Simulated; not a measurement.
**H on Mo(110): change of the work function**

Wanted: Δφ(θ) for H/Mo(110), starting from the hollow site.

Calculated with an electronic-structure code; plane-wave DFT, PBE, built-in PAW.

### 1. Starting point

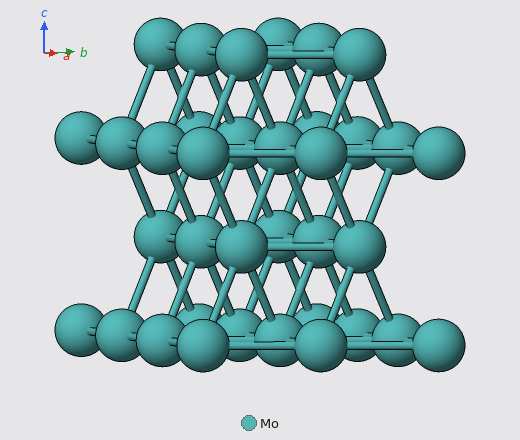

Start, viewed from the side, with the c axis up; molybdenum teal. 3×2×1 cells are drawn. Some periodic images of atoms are drawn too.

The cell holds 4 atoms: 4 Mo. Its edges and angles: a = 2.728 Å, b = 2.728 Å, c = 24.682 Å, α = 90.0°, β = 90.0°, γ = 70.5°. Vacuum lies along c.

### 2. The clean slab

The bare slab comes first, as the zero from which every change is counted. The two lowest layers are held at bulk places and the upper ones relax. The dipole correction removes the false field that a one-sided slab makes across the periodic vacuum, so each face gets a flat vacuum level of its own.

Contents of input.yaml:

```yaml
crystal:
  lattice:
    - [2.2273863607, -1.575, 0.0]
    - [2.2273863607, 1.575, 0.0]
    - [0.0, 0.0, 24.6821590822]
  atoms:
    - { symbol: Mo, position: [0.0, 0.0, 0.3646358477] }
    - { symbol: Mo, position: [0.5, 0.5, 0.4548786159] }
    - { symbol: Mo, position: [0.0, 0.0, 0.5451213841] }
    - { symbol: Mo, position: [0.5, 0.5, 0.6353641523] }
kpoints:
  mp_grid: { grid: [12, 12, 1] }
hamiltonian:
  xc: pbe
scf:
  occupations: { method: fermi_dirac, width: 0.1 }
  convergence: { dr2_threshold: 1.0e-08 }
efield:
  axis: 3
  dipole_correction: true
  ramp_position: 0.97
  ramp_width: 0.06
relax:
  f_tol: 0.02
  max_steps: 60
  constraints: [{ sites: [0, 1] }]
output:
  write_potential: true
  write_density: true
  volumetric_format: npy
```

Command:

```console
$ dft run input.yaml --threads 4 --pin off --max-ram 6144MiB --backend cpu --events-out ev --progress --plain --runs-dir out
```

Numbers of over 12 decimals in the logs are rounded to 6 here.

What it wrote:

```text
Engine: dft, aarch64-unknown-linux-gnu
Pseudopotentials: kind: paw
Pseudopotential: Mo, paw, valence charge 14, recommended cutoff 420 eV (normal), Mo.paw
Functional definition: PBE
  parameter kappa = 0.804
  parameter beta = 0.066725
  exchange = pbe_x(kappa = kappa, mu = beta*pi^2/3)
  correlation = pbe_c(beta = beta)
Crystal: 4 atoms, lattice volume = 173.177 Å³
Basis set: ecut = 420 eV, 3445 PW (Γ), exchange–correlation on 40×40×360 points (8 copies of the dense FFT grid, shifted against one another)
Bands: 34, of which v1, the nominal top of the filled ones, is band 28 counted from 1 (27 counted from 0)
Symmetry: 4 space group operations
k-points: 43 of 144
Non-local potential: Mo, projectors of the file, l = 0: 3, l = 1: 2, l = 2: 2, l = 3: 1
PAW form: soft (Blöchl's): semilocal exchange-correlation on the pseudo side does not see the compensation charge
PAW one-centre angular grid: Mo, 590 points (default); XC on 64 Gauss nodes
Initial density: superposition of atomic densities (neutral atoms: chi_scale 0, normalization atom), corrected by the library's trained network
Initial wavefunctions: pseudopotential atomic-orbital guess
Functional: x = pbe(κ = 0.804, μ = 0.219515), c = pbe(β = 0.066725)
SCF iter   1: F=—  HF=-19821.647128 eV  |F-HF|=—  |Δ(HF+E_count)|=         —  Δρ=3.78e-3  dr2=1.40e-1  ethr=1.77e-3  p=-0.000 e·Å  D=-4.77e-14 V/Å  ΔV_dip=0.00 eV  dr2_dipole=1.17e-6  V_vac-E_F(+/−)=4.86/4.86 eV  ⟨swp⟩=8.9  Hψ=15645  notcnv=0  defer=5
efield: sawtooth ramp at fractional position 0.9700 (set: `efield.ramp_position`, or a place that a band, a saddle search or an elastic batch's reference lends), width 0.0600; the density the first Hamiltonian is built on has a dipole p = -0.000 e·Å; the dipole correction subtracts the counter field D = -4.77e-14 V/Å, which shifts the + side's vacuum level by +0.00 eV against the − side's; the planar-averaged density in the ramp window peaks in size at 1.4e-5 e/Å³
automatic band count: the SCF goes on with 40 bands, as 34 were too few: the levels above may hold too much charge
preconditioner: auto → LDOS  [metal: Δε(μ)=0.026 eV  Ē_g=5.170 eV  σ=0.100 eV  W_gap=0.07  n_scr=16 (ndim 8)  ℏωp=13.8 eV  f_vac=0.563  D(μ)=3.57/eV (n_scr^D=14)  β→1.0]
SCF iter   2: F=—  HF=-19821.643445 eV  |F-HF|=—  |Δ(HF+E_count)|=   3.68e-3  Δρ=1.93e-3  dr2=1.96e-2  ethr=2.50e-4  p=0.000 e·Å  D=4.94e-6 V/Å  ΔV_dip=-0.00 eV  dr2_dipole=1.04e-6  V_vac-E_F(+/−)=4.70/4.70 eV  ⟨swp⟩=2.1  Hψ=2763  notcnv=0  defer=21
SCF iter   3: F=—  HF=-19821.641435 eV  |F-HF|=—  |Δ(HF+E_count)|=   2.01e-3  Δρ=5.02e-4  dr2=1.45e-3  ethr=3.50e-5  p=0.000 e·Å  D=3.71e-6 V/Å  ΔV_dip=-0.00 eV  dr2_dipole=1.26e-7  V_vac-E_F(+/−)=4.72/4.72 eV  ⟨swp⟩=2.2  Hψ=2388  notcnv=0  defer=21
SCF iter   4: F=—  HF=-19821.641192 eV  |F-HF|=—  |Δ(HF+E_count)|=   2.43e-4  Δρ=1.36e-4  dr2=7.48e-5  ethr=2.60e-6  p=0.000 e·Å  D=1.73e-6 V/Å  ΔV_dip=-0.00 eV  dr2_dipole=3.25e-8  V_vac-E_F(+/−)=4.71/4.71 eV  ⟨swp⟩=3.0  Hψ=2598  notcnv=0  defer=21
SCF iter   5: F=—  HF=-19821.641218 eV  |F-HF|=—  |Δ(HF+E_count)|=   2.63e-5  Δρ=3.96e-5  dr2=6.14e-6  ethr=1.34e-7  p=0.000 e·Å  D=1.87e-7 V/Å  ΔV_dip=-0.00 eV  dr2_dipole=7.65e-10  V_vac-E_F(+/−)=4.70/4.70 eV  ⟨swp⟩=2.6  Hψ=2473  notcnv=0  defer=21
SCF iter   6: F=—  HF=-19821.641292 eV  |F-HF|=—  |Δ(HF+E_count)|=   7.41e-5  Δρ=1.55e-5  dr2=8.69e-7  ethr=1.10e-8  p=-0.000 e·Å  D=-9.80e-8 V/Å  ΔV_dip=0.00 eV  dr2_dipole=2.52e-12  V_vac-E_F(+/−)=4.70/4.70 eV  ⟨swp⟩=2.1  Hψ=2413  notcnv=0  defer=21
SCF iter   7: F=—  HF=-19821.641293 eV  |F-HF|=—  |Δ(HF+E_count)|=   4.78e-7  Δρ=4.02e-6  dr2=7.37e-8  ethr=1.55e-9  p=-0.000 e·Å  D=-1.26e-7 V/Å  ΔV_dip=0.00 eV  dr2_dipole=3.54e-11  V_vac-E_F(+/−)=4.69/4.69 eV  ⟨swp⟩=2.1  Hψ=2303  notcnv=0  defer=21
SCF iter   8: F=-19821.641293 eV  HF=-19821.641293 eV  |F-HF|=4.35e-9  |Δ(HF+E_count)|=   8.38e-8  Δρ=1.47e-6  dr2=6.61e-9  ethr=1.79e-11  p=-0.000 e·Å  D=-2.54e-8 V/Å  ΔV_dip=0.00 eV  dr2_dipole=1.82e-12  V_vac-E_F(+/−)=4.69/4.69 eV  ⟨swp⟩=10.7  Hψ=11443  notcnv=0
SCF 1 converged in 8 iterations: F = -19821.641293 eV  dr2 = 6.61e-9
  greatest PAW one-centre occupation: 0.998 electrons in one spin orbital (limit 2), on the Mo atom at site 0 (counted from 0), in its partial waves of l = 0
relax step   1: F+E_penalty+E_count = -19821.64129266 eV  Δ(F+E_penalty+E_count) = +0.000e0 eV  max|allowed force component| = 6.071e-1 eV/Å  Δτ_max = 0.0000 Å  (8 SCF iters, accepted)
Bands: 40, of which v1, the nominal top of the filled ones, is band 28 counted from 1 (27 counted from 0)
Initial density: handed on by an earlier stage of this run
Initial wavefunctions: those handed on with the density
iter 1 solved again at ethr=6.81e-4 eV; its pass at ethr=3.10e-3 eV (dr2=3.81e-1 eV) is discarded
SCF iter   1: F=—  HF=-19821.655298 eV  |F-HF|=—  |Δ(HF+E_count)|=         —  Δρ=9.01e-3  dr2=3.79e-1  ethr=6.81e-4  p=0.000 e·Å  D=7.10e-7 V/Å  ΔV_dip=-0.00 eV  dr2_dipole=2.16e-3  V_vac-E_F(+/−)=4.71/4.71 eV  ⟨swp⟩=1.6  Hψ=6582  notcnv=0  defer=26
efield: sawtooth ramp at fractional position 0.9700 (set: `efield.ramp_position`, or a place that a band, a saddle search or an elastic batch's reference lends), width 0.0600; the density the first Hamiltonian is built on has a dipole p = 0.000 e·Å; the dipole correction subtracts the counter field D = 7.10e-7 V/Å, which shifts the + side's vacuum level by -0.00 eV against the − side's; the planar-averaged density in the ramp window peaks in size at 3.6e-6 e/Å³
preconditioner: auto → LDOS  [metal: Δε(μ)=0.032 eV  Ē_g=5.280 eV  σ=0.100 eV  W_gap=0.08  n_scr=16 (ndim 8)  ℏωp=13.8 eV  f_vac=0.569  D(μ)=3.64/eV (n_scr^D=14)  β→1.0]
SCF iter   2: F=—  HF=-19821.637649 eV  |F-HF|=—  |Δ(HF+E_count)|=   1.76e-2  Δρ=4.01e-3  dr2=1.08e-1  ethr=6.78e-4  p=0.007 e·Å  D=7.44e-3 V/Å  ΔV_dip=-0.18 eV  dr2_dipole=1.22e-3  V_vac-E_F(+/−)=4.51/4.69 eV  ⟨swp⟩=2.3  Hψ=2710  notcnv=0  defer=26
SCF iter   3: F=—  HF=-19821.629265 eV  |F-HF|=—  |Δ(HF+E_count)|=   8.38e-3  Δρ=1.79e-3  dr2=1.82e-2  ethr=1.92e-4  p=0.006 e·Å  D=6.37e-3 V/Å  ΔV_dip=-0.16 eV  dr2_dipole=2.87e-4  V_vac-E_F(+/−)=4.55/4.71 eV  ⟨swp⟩=2.4  Hψ=3010  notcnv=0  defer=26
SCF iter   4: F=—  HF=-19821.625513 eV  |F-HF|=—  |Δ(HF+E_count)|=   3.75e-3  Δρ=4.20e-4  dr2=7.00e-4  ethr=3.26e-5  p=0.007 e·Å  D=7.29e-3 V/Å  ΔV_dip=-0.18 eV  dr2_dipole=1.75e-5  V_vac-E_F(+/−)=4.52/4.70 eV  ⟨swp⟩=3.0  Hψ=2790  notcnv=0  defer=26
[...]
SCF iter   2: F=—  HF=-19821.665867 eV  |F-HF|=—  |Δ(HF+E_count)|=   3.93e-3  Δρ=2.32e-3  dr2=4.41e-2  ethr=1.98e-4  p=0.006 e·Å  D=6.20e-3 V/Å  ΔV_dip=-0.15 eV  dr2_dipole=3.08e-3  V_vac-E_F(+/−)=4.55/4.71 eV  ⟨swp⟩=2.0  Hψ=2819  notcnv=0  defer=26
SCF iter   3: F=—  HF=-19821.662932 eV  |F-HF|=—  |Δ(HF+E_count)|=   2.93e-3  Δρ=8.29e-4  dr2=4.40e-3  ethr=7.87e-5  p=0.006 e·Å  D=6.03e-3 V/Å  ΔV_dip=-0.15 eV  dr2_dipole=6.38e-4  V_vac-E_F(+/−)=4.55/4.70 eV  ⟨swp⟩=2.0  Hψ=2289  notcnv=0  defer=26
SCF iter   4: F=—  HF=-19821.662281 eV  |F-HF|=—  |Δ(HF+E_count)|=   6.51e-4  Δρ=2.74e-4  dr2=4.17e-4  ethr=7.86e-6  p=0.005 e·Å  D=5.32e-3 V/Å  ΔV_dip=-0.13 eV  dr2_dipole=6.02e-5  V_vac-E_F(+/−)=4.57/4.70 eV  ⟨swp⟩=3.5  Hψ=3103  notcnv=0  defer=26
SCF iter   5: F=—  HF=-19821.662247 eV  |F-HF|=—  |Δ(HF+E_count)|=   3.44e-5  Δρ=7.82e-5  dr2=1.95e-5  ethr=7.44e-7  p=0.005 e·Å  D=5.03e-3 V/Å  ΔV_dip=-0.12 eV  dr2_dipole=1.52e-6  V_vac-E_F(+/−)=4.57/4.70 eV  ⟨swp⟩=2.5  Hψ=2528  notcnv=0  defer=26
SCF iter   6: F=—  HF=-19821.662255 eV  |F-HF|=—  |Δ(HF+E_count)|=   8.41e-6  Δρ=2.97e-5  dr2=1.83e-6  ethr=3.48e-8  p=0.005 e·Å  D=4.92e-3 V/Å  ΔV_dip=-0.12 eV  dr2_dipole=6.07e-9  V_vac-E_F(+/−)=4.57/4.70 eV  ⟨swp⟩=2.1  Hψ=2353  notcnv=0  defer=26
SCF iter   7: F=—  HF=-19821.662328 eV  |F-HF|=—  |Δ(HF+E_count)|=   7.26e-5  Δρ=1.27e-5  dr2=5.23e-7  ethr=3.28e-9  p=0.005 e·Å  D=4.84e-3 V/Å  ΔV_dip=-0.12 eV  dr2_dipole=2.79e-8  V_vac-E_F(+/−)=4.58/4.70 eV  ⟨swp⟩=2.2  Hψ=2457  notcnv=0  defer=26
SCF iter   8: F=—  HF=-19821.662328 eV  |F-HF|=—  |Δ(HF+E_count)|=   8.18e-8  Δρ=2.77e-6  dr2=3.21e-8  ethr=9.33e-10  p=0.005 e·Å  D=4.83e-3 V/Å  ΔV_dip=-0.12 eV  dr2_dipole=1.62e-9  V_vac-E_F(+/−)=4.58/4.70 eV  ⟨swp⟩=2.8  Hψ=3060  notcnv=0  defer=26
SCF iter   9: F=-19821.662328 eV  HF=-19821.662328 eV  |F-HF|=6.61e-9  |Δ(HF+E_count)|=   1.92e-8  Δρ=8.01e-7  dr2=1.26e-9  ethr=1.79e-11  p=0.005 e·Å  D=4.82e-3 V/Å  ΔV_dip=-0.12 eV  dr2_dipole=8.80e-14  V_vac-E_F(+/−)=4.58/4.70 eV  ⟨swp⟩=10.0  Hψ=11105  notcnv=0
SCF 3 converged in 9 iterations: F = -19821.662328 eV  dr2 = 1.26e-9
relax step   3: F+E_penalty+E_count = -19821.66232783 eV  Δ(F+E_penalty+E_count) = -2.104e-2 eV  max|allowed force component| = 1.718e-1 eV/Å  Δτ_max = 0.0695 Å  (9 SCF iters, accepted)
SCF iter   1: F=—  HF=-19821.663910 eV  |F-HF|=—  |Δ(HF+E_count)|=         —  Δρ=8.39e-4  dr2=3.50e-3  ethr=6.23e-5  p=0.005 e·Å  D=4.82e-3 V/Å  ΔV_dip=-0.12 eV  dr2_dipole=1.17e-4  V_vac-E_F(+/−)=4.57/4.69 eV  ⟨swp⟩=2.4  Hψ=3395  notcnv=0  defer=26
efield: sawtooth ramp at fractional position 0.9700 (set: `efield.ramp_position`, or a place that a band, a saddle search or an elastic batch's reference lends), width 0.0600; the density the first Hamiltonian is built on has a dipole p = 0.005 e·Å; the dipole correction subtracts the counter field D = 4.82e-3 V/Å, which shifts the + side's vacuum level by -0.12 eV against the − side's; the planar-averaged density in the ramp window peaks in size at 4.2e-6 e/Å³
preconditioner: auto → LDOS  [metal: Δε(μ)=0.010 eV  Ē_g=5.198 eV  σ=0.100 eV  W_gap=0.02  n_scr=16 (ndim 8)  ℏωp=13.8 eV  f_vac=0.567  D(μ)=3.47/eV (n_scr^D=14)  β→1.0]
SCF iter   2: F=—  HF=-19821.663782 eV  |F-HF|=—  |Δ(HF+E_count)|=   1.29e-4  Δρ=4.26e-4  dr2=1.37e-3  ethr=6.24e-6  p=0.004 e·Å  D=4.06e-3 V/Å  ΔV_dip=-0.10 eV  dr2_dipole=2.10e-5  V_vac-E_F(+/−)=4.60/4.70 eV  ⟨swp⟩=2.0  Hψ=2569  notcnv=0  defer=26
SCF iter   3: F=—  HF=-19821.663686 eV  |F-HF|=—  |Δ(HF+E_count)|=   9.57e-5  Δρ=1.70e-4  dr2=1.67e-4  ethr=2.44e-6  p=0.004 e·Å  D=4.18e-3 V/Å  ΔV_dip=-0.10 eV  dr2_dipole=3.14e-6  V_vac-E_F(+/−)=4.59/4.69 eV  ⟨swp⟩=2.0  Hψ=2242  notcnv=0  defer=26
SCF iter   4: F=—  HF=-19821.663652 eV  |F-HF|=—  |Δ(HF+E_count)|=   3.40e-5  Δρ=4.02e-5  dr2=5.53e-6  ethr=2.98e-7  p=0.004 e·Å  D=4.07e-3 V/Å  ΔV_dip=-0.10 eV  dr2_dipole=5.64e-7  V_vac-E_F(+/−)=4.60/4.70 eV  ⟨swp⟩=3.4  Hψ=3040  notcnv=0  defer=26
SCF iter   5: F=—  HF=-19821.663725 eV  |F-HF|=—  |Δ(HF+E_count)|=   7.28e-5  Δρ=1.23e-5  dr2=5.70e-7  ethr=9.88e-9  p=0.004 e·Å  D=3.99e-3 V/Å  ΔV_dip=-0.10 eV  dr2_dipole=4.14e-8  V_vac-E_F(+/−)=4.60/4.70 eV  ⟨swp⟩=2.7  Hψ=2634  notcnv=0  defer=26
SCF iter   6: F=—  HF=-19821.663725 eV  |F-HF|=—  |Δ(HF+E_count)|=   2.09e-7  Δρ=3.79e-6  dr2=5.80e-8  ethr=1.02e-9  p=0.004 e·Å  D=3.95e-3 V/Å  ΔV_dip=-0.10 eV  dr2_dipole=2.21e-9  V_vac-E_F(+/−)=4.60/4.70 eV  ⟨swp⟩=2.3  Hψ=2338  notcnv=0  defer=26
SCF iter   7: F=-19821.663725 eV  HF=-19821.663725 eV  |F-HF|=3.94e-9  |Δ(HF+E_count)|=   3.95e-8  Δρ=1.56e-6  dr2=8.46e-9  ethr=1.79e-11  p=0.004 e·Å  D=3.94e-3 V/Å  ΔV_dip=-0.10 eV  dr2_dipole=2.54e-10  V_vac-E_F(+/−)=4.60/4.70 eV  ⟨swp⟩=10.8  Hψ=11522  notcnv=0
SCF 4 converged in 7 iterations: F = -19821.663725 eV  dr2 = 8.46e-9
relax step   4: F+E_penalty+E_count = -19821.66372504 eV  Δ(F+E_penalty+E_count) = -1.397e-3 eV  max|allowed force component| = 6.160e-3 eV/Å  Δτ_max = 0.0105 Å  (7 SCF iters, accepted)
NSCF: frozen V_eff on 43 k-points
the band table was solved once a step of the walk had ended and its energy, with any forces and stress, was formed, with the checks that follow a solve (8311 applications of the Hamiltonian). They found nothing against the state; the energy, forces and stress were not computed again (output.eigenvalues in the input reference)
SCF converged after 7 iterations
Free energy (F): -19821.663725 eV
Harris-Foulkes:  -19821.663725 eV  (|F-HF|=3.94e-9)
Internal energy: -19821.546906 eV  (E = F + TS)
E sigma→0 (E₀):  -19821.605316 eV
Entropy (-TS):   -0.116819 eV (-29.205 meV/atom)
Fermi energy:    4.749028 eV
Dipole field:    D = 0.003959 V/Å  (p = 0.003789 e·Å, saw-weighted, corrected)
Work function:   Φ+ = 4.5981 eV   Φ− = 4.6959 eV
Levels:          The Fermi level and band energies are counted from a zero that moves with the ramp; work functions are not
--- Per-component energies (eV) ---
  E_band       = -1128.803111
  E_kinetic    = 1758.636080
  E_local      = -73076.345041  (includes V_loc(G=0)·N_el)
  E_nonlocal   = 573.008628
  E_hartree    = 35551.715061
  E_xc         = -730.509319
  E_vxc        = -911.323819  (∫ρ·V_xc dr)
  E_paw        = -12805.328644  (= ΣΔE_a)
  E_vpaw       = -576.218630  (= ΣTr[D̂ρ^β])
  E_aug_tail   = 0.000170  (compensation charges beyond the density's cutoff)
  E_efield     = 0.000007  (sawtooth field / dipole correction)
  E_vefield    = 0.002053  (∫n·V_field dr)
  E_ewald      = 28907.276150
  E_smearing   = -0.116819  (= −TS)
  E_closure    = -0.000000  (closes the sum)
  Σ components = -19821.663725   (vs F -19821.663725, Δ=0.00e0)
--- Forces (eV/Å), atoms counted from 1 ---
  atom   1  Mo     0.00000000     0.00000000     0.48968418
  atom   2  Mo     0.00000000    -0.00000000    -0.48732710
  atom   3  Mo     0.00000000    -0.00000000    -0.00615965
  atom   4  Mo     0.00000000     0.00000000     0.00374722
  max |Σ_I F_I| component: 5.54e-5 eV/Å
--- Band table (eV; the first three rows and the last of 43) ---
  k-point 0: bands = [... 24 lower, 3.2679, 3.3587, 3.5222, 3.7666, 4.8655, 5.1015, 5.8499, 5.9160, ... 8 higher]
  k-point 1: bands = [... 24 lower, 3.1262, 3.2374, 3.5562, 3.9741, 4.5550, 5.1890, 5.4643, 5.7715, ... 8 higher]
  k-point 2: bands = [... 24 lower, 2.9540, 3.0742, 3.7021, 3.9784, 4.4501, 4.6794, 5.6510, 5.7078, ... 8 higher]
  k-point 42: bands = [... 24 lower, 3.2412, 5.2680, 5.2859, 5.5507, 5.7353, 6.1980, 7.4154, 7.7054, ... 8 higher]
--- Relaxed structure (4 steps of the walk, 3 accepted, 0 SCFs on fresh bases) ---
  F+E_penalty+E_count = -19821.66372504 eV   max|allowed force component| = 6.160e-3 eV/Å
  atoms:
    - { symbol: Mo, position: [0.0, 0.0, 0.364636] }
    - { symbol: Mo, position: [0.500000, 0.500000, 0.454879] }
    - { symbol: Mo, position: [-3.918100186470955e-19, 3.918100186470955e-19, 0.546022] }
    - { symbol: Mo, position: [0.500000, 0.500000, 0.632974] }
```

Run time: 20 s. Hardware: 4 threads of Arm Neoverse V2, shared host; peak memory 0.58 GiB; 78 s of CPU time.

Step by step:

```
step  energy less that of the first step (eV)  largest force component (eV/Å)
   1                                   0.0000                          0.6071
   2                                   0.0156                          0.8030
   3                                  -0.0210                          0.1718
   4                                  -0.0224                          0.0062
```

Relaxation step 2 was tried and not accepted.

Forces are held to the 4 operations that the run works with; a distortion that breaks them can't arise in this run.

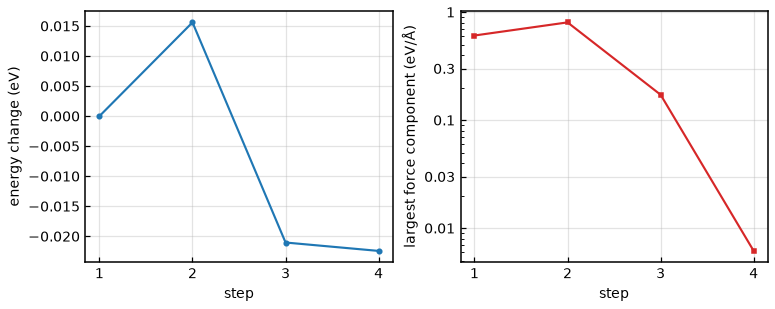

Energy and largest force along the relaxation.

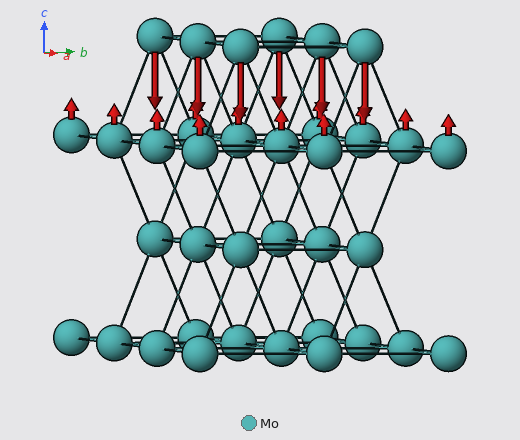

Displacements in the relaxation, exaggerated; the longest in the cell stands for 0.06 Å. 3×2×1 cells are drawn. Some periodic images of atoms are drawn too.

The atoms that moved most (Å):

```csv
atom,dx,dy,dz,length
Mo4,0.000,0.000,-0.059,0.059
Mo3,0.000,0.000,0.022,0.022
```

The relaxed structure:

```xyz
4
Lattice="2.2274 -1.5750 0.0000 2.2274 1.5750 0.0000 0.0000 0.0000 24.6822" Properties=species:S:1:pos:R:3
Mo    0.0000    0.0000    9.0000
Mo    2.2274    0.0000   11.2274
Mo    0.0000    0.0000   13.4770
Mo    2.2274    0.0000   15.6232
```

This step gave:

```
energy at zero smearing        : -19821.6053 eV
work function, upper face      : 4.598 eV
work function, lower face      : 4.696 eV
dipole along the normal        : 0.003789 e·Å
step between the vacuum levels : -0.09771 eV
```

Running mean over 2.227 Å of the planar mean; the ramp of the sawtooth is left out. Table of electron's electrostatic potential energy less the Fermi level by z:

| z (Å) | electron's electrostatic potential energy less the Fermi level (eV) |
| --- | --- |
| 4 | 4.69 |
| 5 | 4.68 |
| 6 | 4.55 |
| 7 | 3.21 |
| 8 | -5.98 |
| 9 | -12.4 |
| 10 | -12.7 |
| 11 | -12.9 |
| 12 | -12.7 |
| 13 | -12.8 |
| 14 | -13.4 |
| 15 | -13.3 |
| 16 | -11.5 |
| 17 | -1.49 |
| 18 | 3.99 |
| 19 | 4.54 |
| 20 | 4.59 |
| 21 | 4.60 |

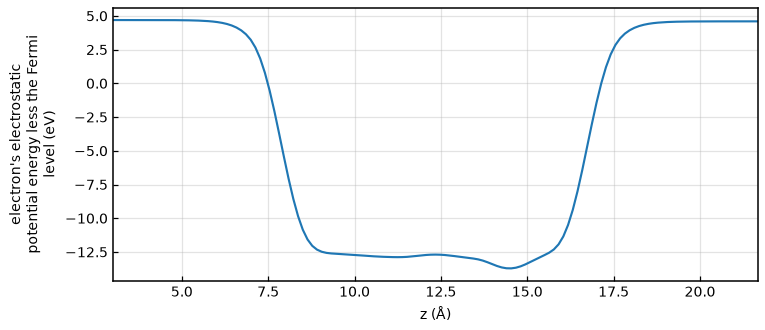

Electron's electrostatic potential energy less the Fermi level, plotted against z.

The relaxation took 4 steps and lowered the energy by 0.022 eV; the largest force on the free atoms ends at 0.0062 eV/Å.

The work function of the upper face is 4.60 eV.

(Part 1 of 3 ends here.)

[Logs are printed without paths, hosts, clocks, repeated set-up lines and the standing remarks that a program may print on its own settings, such as how far it seeks lower states.]

[Hosts, paths, dates, database ids (printed as entryN), source tags and the programs' standing remarks are cut or masked in the printed files.]

[Maps of the electrostatic potential energy from the program leave out the sawtooth potential of an applied field or a dipole correction, so their vacuum need not be flat; planar profiles and work functions include it.]
